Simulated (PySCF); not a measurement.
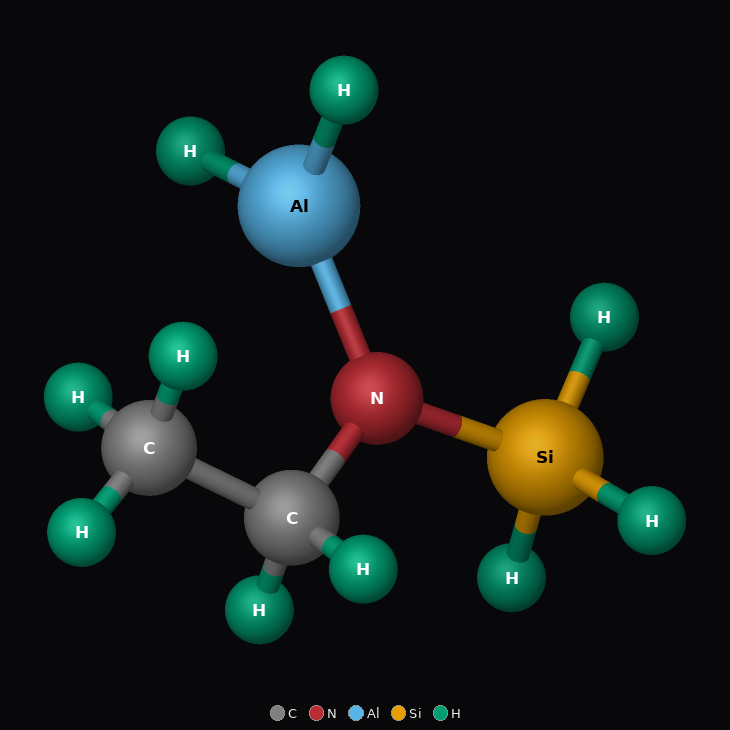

Computed geometry: GFN2-xTB optimisation. No frequency run is at hand to confirm it as a minimum. Level of theory: PBE0/def2-SVPD, gas phase (PySCF 2.14.0). Excitations: vertical, linear response.

Computed properties:

The species is C2H10AlNSi (`CC[N]([AlH2])[SiH3]`).
- dipole moment: 1.47 D
- HOMO energy (Kohn–Sham orbital): −6.50 eV
- LUMO energy (Kohn–Sham orbital): −1.11 eV
- HOMO–LUMO gap: 5.40 eV
- mean static polarisability: 85.7 bohr³
- lowest vertical singlet excitation: 4.03 eV
- its oscillator strength: 0.000
- brightest of the 8 lowest singlets: 6.00 eV
- its oscillator strength: 0.03

The geometry is semi-empirical. Around Al, Si such bond lengths and angles can be off by a tenth of an ångström or more and by several degrees, and values that hang on the shape move with them.

The TDDFT PBE0/def2-SVPD run behind this (15 atoms in its input) needed 40 s (wall time) on one thread of Arm Neoverse N1, with a peak memory of 0.75 GiB. The host was shared, so the time is rough.
